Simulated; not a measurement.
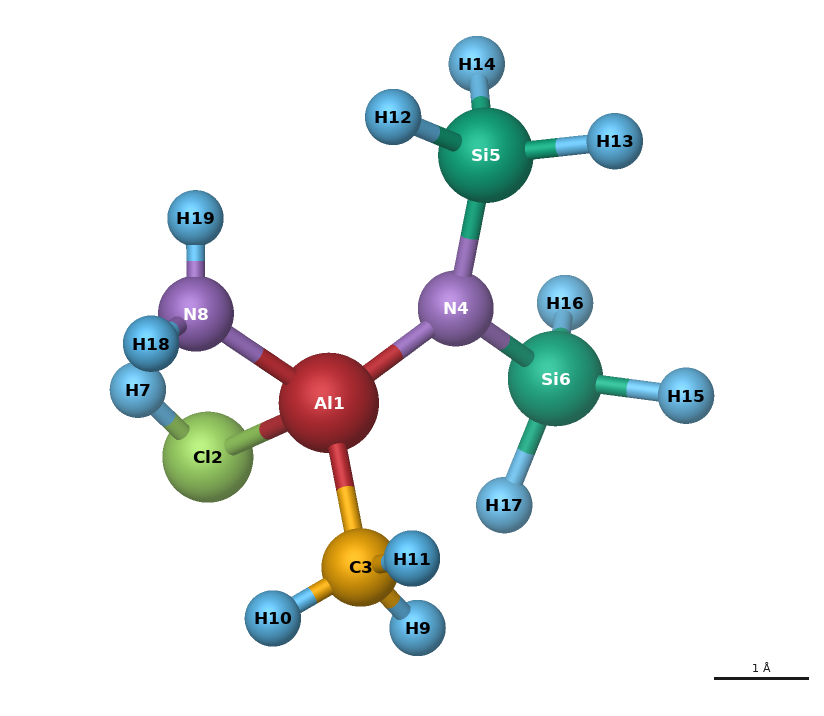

(Drawn from a calculation with the program.)

Atoms carry their numbers in the input. Geometry: start.

> What is the geometry at Si5?

Si5 has 4 neighbours (N4 at 1.74, H12 at 1.50, H13 at 1.50, H14 at 1.50 Å); the arrangement is tetrahedral.

> How are the neighbours of atom 4 arranged?

N4 has 3 neighbours (Al1 at 1.84, Si5 at 1.74, Si6 at 1.74 Å); the arrangement is trigonal planar.

> Describe the coordination of atom 3.

C3 has 4 neighbours (Al1 at 1.95, H9 at 1.10, H10 at 1.10, H11 at 1.10 Å); the arrangement is tetrahedral.

> Describe the coordination of atom 6.

Si6 has 4 neighbours (N4 at 1.74, H15 at 1.50, H16 at 1.50, H17 at 1.50 Å); the arrangement is tetrahedral.

> Which bond is the longest?

Al1–Cl2, 2.376 Å.

> What is the dihedral angle N8–Al1–N4–Si6?

156° in size, that is anti.

Timing: the PBE0-D4/def2-SVP run behind this (19 atoms in its input) took 5.6 min of wall time on one NVIDIA H100 GPU, with 4 threads of AMD EPYC 7R13. The host and GPU were shared, and the program was a development build.
